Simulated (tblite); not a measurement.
# GFN2-xTB run of [GaClF3]− (SMILES [F][Ga-]([F])([F])[Cl])

What is the vertical singlet–triplet gap of [GaClF3]− at GFN2-xTB? 

The calculation is run with tblite 0.8.0.

7 further runs of the same task are left out: 2 that didn't finish, 5 set aside as unsound or not needed.

## (1) The system as given

The species is [GaClF3]− (5 atoms), meant as a singlet with charge -1. SMILES: `[F][Ga-]([F])([F])[Cl]`. Geometry: a GFN2-xTB relaxation, a rough one for these elements and not checked as a minimum.

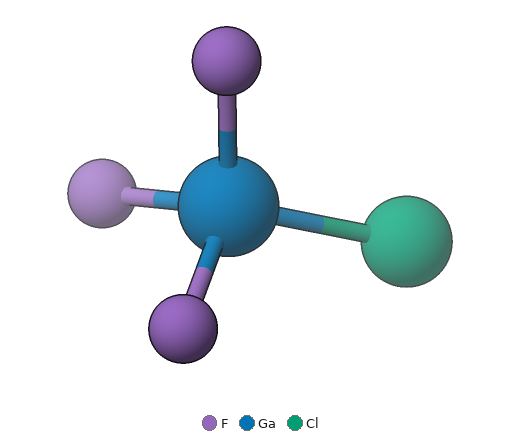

The structure, seen from a chosen angle (fluorine purple, gallium blue, chlorine teal).

## (2) Energy and forces at GFN2-xTB

script.py reads:

```python
import json
import numpy as np
from ase import Atoms
from ase.units import Bohr
from tblite.ase import TBLite
from ase.units import Debye

system = Atoms(["F", "Ga", "F", "F", "Cl"], positions=Bohr * np.array([
    [1.480317, -1.014594, 2.875029],
    [-0.003761, -0.019162, 0.007464],
    [-3.330982, -0.394102, 0.479594],
    [0.862206, -2.290745, -2.342202],
    [0.992201, 3.718603, -1.019866],
]))
start = system.get_positions()

system.calc = TBLite(
    method="GFN2-xTB",
    charge=-1,
    accuracy=0.1,
    spin_polarization=1.0,
    verbosity=0,
)
print(f"Energy: {system.get_potential_energy():.6f} eV")
print(f"Dipole: {np.linalg.norm(system.get_dipole_moment()) / Debye:.4f} D")
for a, q in zip(system, system.get_charges()):
    print(f"{a.symbol}{a.index + 1} {q:+.4f}")
print("Forces (eV/angstrom):")
for a, F in zip(system, system.get_forces()):
    print(f"{a.symbol:<2} {F[0]:11.6f} {F[1]:11.6f} {F[2]:11.6f}")
json.dump(dict(energy=system.get_potential_energy(), forces=system.get_forces().tolist(), dipole=system.get_dipole_moment().tolist(), charges=system.get_charges().tolist(),
               symbols=system.get_chemical_symbols(), start=start.tolist(), final=system.positions.tolist()), open("results.json", "w"))
```

Run with:

```console
$ python script.py
```

Output:

```text
Energy: -557.164117 eV
Dipole: 0.5872 D
F1 -0.2855
Ga2 +0.0217
F3 -0.2860
F4 -0.2859
Cl5 -0.1643
Forces (eV/angstrom):
F     0.002781   -0.003425    0.007766
Ga   -0.008202    0.003331   -0.012859
F     0.003007    0.000810    0.002892
F     0.002277    0.000501    0.001460
Cl    0.000137   -0.001218    0.000741
```

It took 0.41 s on 1 thread of Intel Xeon at 2.50GHz (Skylake/Cascade Lake), shared host.

## (3) The triplet at the same level

geom.xyz reads:

```xyz
5
start geometry
F      0.783350    -0.536900     1.521400
Ga    -0.001990    -0.010140     0.003950
F     -1.762680    -0.208550     0.253790
F      0.456260    -1.212210    -1.239440
Cl     0.525050     1.967800    -0.539690
```

script.py reads:

```python
# GFN2-xTB energy and gradient
import json
import numpy as np
from tblite.interface import Calculator
from tblite.interface import symbols_to_numbers

symbols = list(map(str, np.loadtxt("geom.xyz", skiprows=2, usecols=0, dtype=str, ndmin=1)))
numbers = np.array(symbols_to_numbers(symbols))
positions = np.loadtxt("geom.xyz", skiprows=2, usecols=(1, 2, 3), ndmin=2) / 0.52917721

xtb = Calculator("GFN2-xTB", numbers, positions, charge=-1, uhf=2)
xtb.set("accuracy", 0.1)
xtb.add("spin-polarization", 1.0)
res = xtb.singlepoint()

print(f"Energy: {res.get('energy') * 627.5095:.8f} kcal/mol")
eps = np.atleast_2d(res.get("orbital-energies")) * 27.211386
occ = np.atleast_2d(res.get("orbital-occupations"))
filled = occ.sum(axis=0) if eps.shape[0] == 1 else occ[0]
homo = np.nonzero(filled > 0.5)[0].max()
print(f"HOMO {eps[0, homo]:.4f} eV")
if homo + 1 < eps.shape[1]:
    print(f"LUMO {eps[0, homo + 1]:.4f} eV, gap {eps[0, homo + 1] - eps[0, homo]:.4f} eV")
mu = res.get("dipole") * 2.541746
print(f"|mu|: {np.linalg.norm(mu):.4f} D, components " + " ".join(f"{c:.4f}" for c in mu))
q = res.get("charges")
g = res.get("gradient")
print("atom     charge      dE/dx        dE/dy        dE/dz   (Eh/bohr)")
for i, s in enumerate(symbols):
    print(f"{s:<2}{i + 1:<3} {q[i]:9.4f} {g[i, 0]:12.7f} {g[i, 1]:12.7f} {g[i, 2]:12.7f}")
print(f"gradient norm {np.linalg.norm(g):.6f} Eh/bohr")
out = {k: np.asarray(res.get(k)).tolist() for k in ("energy", "gradient", "charges", "dipole", "orbital-energies", "orbital-occupations")}
out.update(symbols=symbols, positions=(positions * 0.529177210903).tolist())
json.dump(out, open("results.json", "w"))
```

Run with:

```console
$ python script.py
```

Output:

```text
------------------------------------------------------------
  cycle        total energy    energy error   density error
------------------------------------------------------------
      1     -20.06741120463  -2.0077469E+01   2.8388415E-01
      2     -20.12508772263  -5.7676518E-02   1.8904462E-01
      3     -20.15140285884  -2.6315136E-02   1.3894825E-01
      4     -20.20882998613  -5.7427127E-02   6.1620824E-02
      5     -20.16768066977   4.1149316E-02   1.0117466E-01
      6     -20.17872656157  -1.1045892E-02   9.4638288E-02
      7     -20.18646018694  -7.7336254E-03   8.4215303E-02
      8     -20.20799978545  -2.1539599E-02   4.1916190E-02
      9     -20.20767603347   3.2375199E-04   3.8877603E-02
     10     -20.21066129303  -2.9852596E-03   3.2484343E-02
     11     -20.21393262341  -3.2713304E-03   2.3451672E-02
     12     -20.21394608476  -1.3461352E-05   2.2457934E-02
     13     -20.21070464458   3.2414402E-03   3.2983559E-02
     14     -20.20968103113   1.0236134E-03   3.3405532E-02
     15     -20.20852527434   1.1557568E-03   3.8125427E-02
     16     -20.20391279385   4.6124805E-03   4.6373906E-02
     17     -20.20594387703  -2.0310832E-03   4.1932934E-02
     18     -20.21002699032  -4.0831133E-03   3.1938217E-02
     19     -20.21297494139  -2.9479511E-03   2.0719463E-02
     20     -20.21489212162  -1.9171802E-03   6.4396876E-03
     21     -20.21501683631  -1.2471469E-04   2.2608229E-03
     22     -20.21497715612   3.9680194E-05   3.8220669E-03
     23     -20.21502020387  -4.3047753E-05   1.5091752E-03
     24     -20.21503088405  -1.0680175E-05   6.1485757E-04
     25     -20.21503131812  -4.3407070E-07   3.6792157E-04
     26     -20.21503184729  -5.2916831E-07   2.4516713E-04
     27     -20.21503190698  -5.9693299E-08   2.0061016E-04
     28     -20.21503192455  -1.7565288E-08   9.9989650E-05
     29     -20.21503191825   6.2961902E-09   7.8219770E-05
     30     -20.21503192833  -1.0080011E-08   4.0903043E-05
     31     -20.21503193515  -6.8174160E-09   2.3037804E-05
     32     -20.21503193724  -2.0885089E-09   8.6511859E-06
     33     -20.21503193756  -3.1944580E-10   2.8531675E-06
     34     -20.21503193758  -2.2371438E-11   6.0314808E-07
------------------------------------------------------------

 total:                                   0.036 sec
Energy: -12685.12458363 kcal/mol
HOMO -0.3699 eV
LUMO 3.6178 eV, gap 3.9877 eV
|mu|: 0.4317 D, components -0.1085 -0.4036 0.1084
atom     charge      dE/dx        dE/dy        dE/dz   (Eh/bohr)
F 1     -0.2900   -0.0269638    0.0348207   -0.0630888
Ga2     -0.0505   -0.0014437   -0.0049259    0.0010374
F 3     -0.2896    0.0720826    0.0222006   -0.0132027
F 4     -0.2896   -0.0135502    0.0610127    0.0442412
Cl5     -0.0804   -0.0301250   -0.1131081    0.0310129
gradient norm 0.179823 Eh/bohr
```

Wall time 0.35 s (1 thread of Intel Xeon at 2.50GHz (Skylake/Cascade Lake), shared host).

## (4) Results

Level: GFN2-xTB.

```
                                        quantity         value
                           singlet: total energy  -20.47540 Eh
               singlet: largest force on an atom    0.016 eV/Å
                           triplet: total energy  -20.21503 Eh
  triplet: HOMO energy (as the program lists it)      -0.37 eV
  triplet: LUMO energy (as the program lists it)       3.62 eV
               triplet: largest force on an atom    6.227 eV/Å
vertical energy of the triplet above the singlet      7.085 eV
```

What this shows: At this shape the triplet lies 7.09 eV (684 kJ/mol) above the singlet. For an anion a state so high probably lies above electron detachment.
